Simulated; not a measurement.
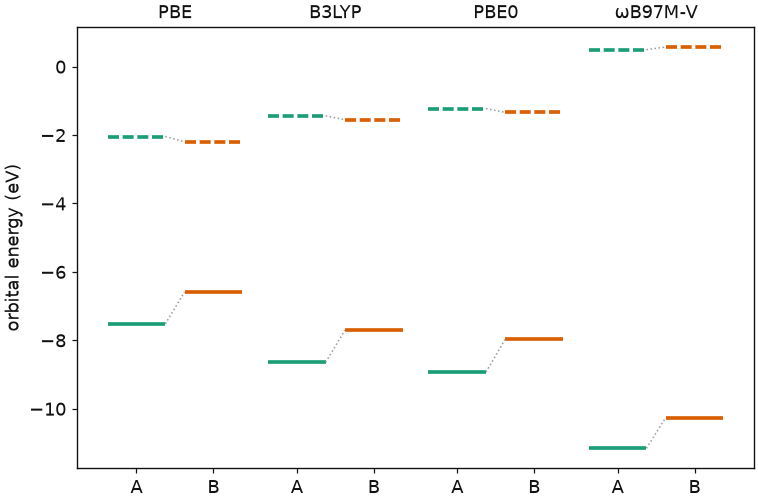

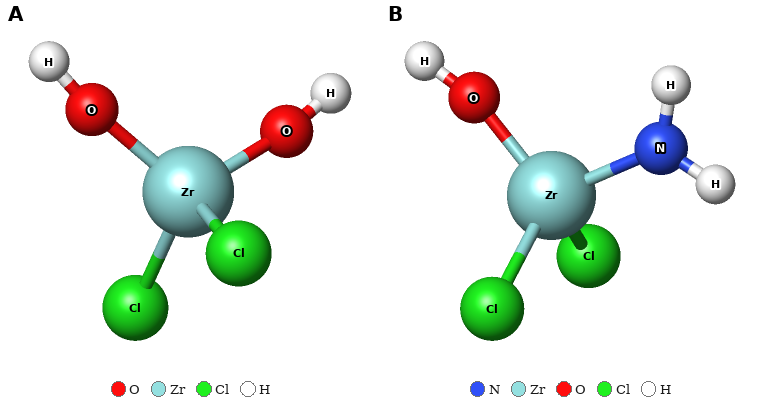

One change: A, ZrH₂O₂Cl₂ (SMILES [OH][Zr]([OH])([Cl])[Cl]), becomes B, ZrNH₃OCl₂ (SMILES [NH2][Zr]([OH])([Cl])[Cl]). OH on Zr is replaced by NH₂. HOMO (solid) and LUMO (dashed) computed in def2-TZVPP at PBE0-D4/def2-TZVP geometries, both minima by their frequencies, gas phase. Empty levels above zero depend strongly on the basis.

Q: What does the change do to HOMO and LUMO?

A: PBE: the HOMO rises by 0.94 eV, the LUMO falls by 0.15 eV, and the separation goes from 5.48 to 4.39 eV. B3LYP: the HOMO rises by 0.93 eV, the LUMO falls by 0.11 eV, and the separation goes from 7.20 to 6.15 eV. PBE0: the HOMO rises by 0.96 eV, the LUMO falls by 0.11 eV, and the separation goes from 7.70 to 6.63 eV. ωB97M-V: the HOMO rises by 0.90 eV, the LUMO rises by 0.08 eV, and the separation goes from 11.65 to 10.83 eV.

Q: Do the functionals agree on the effect?

A: Not on every direction; the HOMO shift lies between 0.90 and 0.96 eV and the LUMO shift between −0.15 and 0.08 eV, while the separations themselves differ by up to 6.4 eV between functionals.

Known limits of this run: core potentials past krypton.
